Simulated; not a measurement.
## 1T-VClI monolayer: dipole of the cell against applied field, fitted and tested on a withheld row

System: 1T-VClI monolayer, 1 I, 1 V and 1 Cl in the cell. Cell as run: a = 3.761, b = 3.761, c = 20.899 Å, angles 90.0, 90.0, 120.0°, 3 atoms. From the study “1T-VClI monolayer in a perpendicular field”.

Method: plane-wave DFT, PBEsol-D3(BJ), built-in PAW; response to a field along the normal, atoms held. The program's warnings: stability check not made and xc potential rough in thin density. Semilocal functionals give gaps that are too small, and excitons are not included. Spin-orbit coupling is left out, which matters for the bands of elements this heavy.

The table, with one value held back:

```csv
applied field (V/Å),dipole of the cell (e·Å)
-0.05,-0.0508
0,-0.0350
0.05,?
0.1,-0.0034
0.2,0.0282
0.3,0.0599
```

Q: Fit the rows given and predict the dipole of the cell at applied field = 0.05 V/Å.

**Law.** In a weak field the induced dipole is proportional to the field, so the points should lie on a straight line whose intercept is the permanent dipole. In symbols, p = c0 + c1 F, with dipole of the cell in e·Å.

**Fit.** Least squares on 5 rows: the means are 0.11 for F and -2.2000e-4 for the value; the sums about the means are Sxx = 0.082 and Sxy = 0.025931. So c1 = Sxy/Sxx = 0.316232 and c0 = -2.2000e-4 − c1 × 0.11 = -0.035005.

| applied field (V/Å) | computed | fit | computed − fit |
| --- | --- | --- | --- |
| -0.05 | -0.0508 | -0.05082 | 0.00002 |
| 0 | -0.0350 | -0.03501 | 0.00000 |
| 0.1 | -0.0034 | -0.00338 | -0.00002 |
| 0.2 | 0.0282 | 0.02824 | -0.00004 |
| 0.3 | 0.0599 | 0.05986 | 0.00004 |

The slope, 0.316 e Å²/V, is the response of the cell; times 14.40 eV Å it is a polarisability volume α of 4.55 Å³. Over the cell's area of 12.25 Å², 4πα/A = 4.67 Å, which in a slab model is d (1 − 1/ε).

**Prediction.** At applied field = 0.05 V/Å the law predicts -0.01919 e·Å. The computed value is -0.0192 e·Å, within one unit of its last digit of the prediction. The row lies between fitted rows, so this is an interpolation. The miss is of the size of the rounding of the printed values.

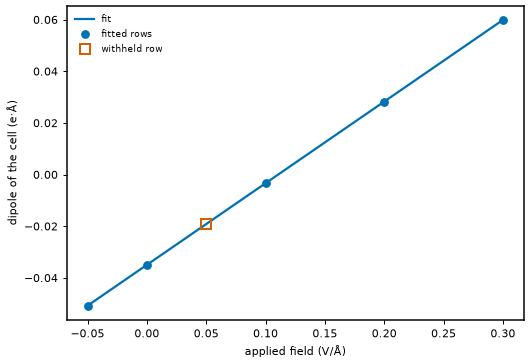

The rows, the fitted law and the withheld row.

Measured cost of this study's runs, whether or not they are used above (PBEsol-D3(BJ), spin-polarised, VICl, 3 atoms, k-mesh 12×12×1, cutoff 420 eV), all on 4 threads of Intel Xeon Platinum 8259CL at 2.50GHz (Skylake/Cascade Lake), shared host:

| run | runs | wall time |
| --- | --- | --- |
| SCF, bands and DOS | 2 | 22 to 23 s each |
| SCF and bands | 4 | 14 s each |

[Logs are printed without paths, hosts, clocks, repeated set-up lines and the standing remarks that a program may print on its own settings, such as how far it seeks lower states.]

[Hosts, paths, dates, database ids (printed as entryN), source tags and the programs' standing remarks are cut or masked in the printed files.]

[Maps of the electrostatic potential energy from the program leave out the sawtooth potential of an applied field or a dipole correction, so their vacuum need not be flat; planar profiles and work functions include it.]
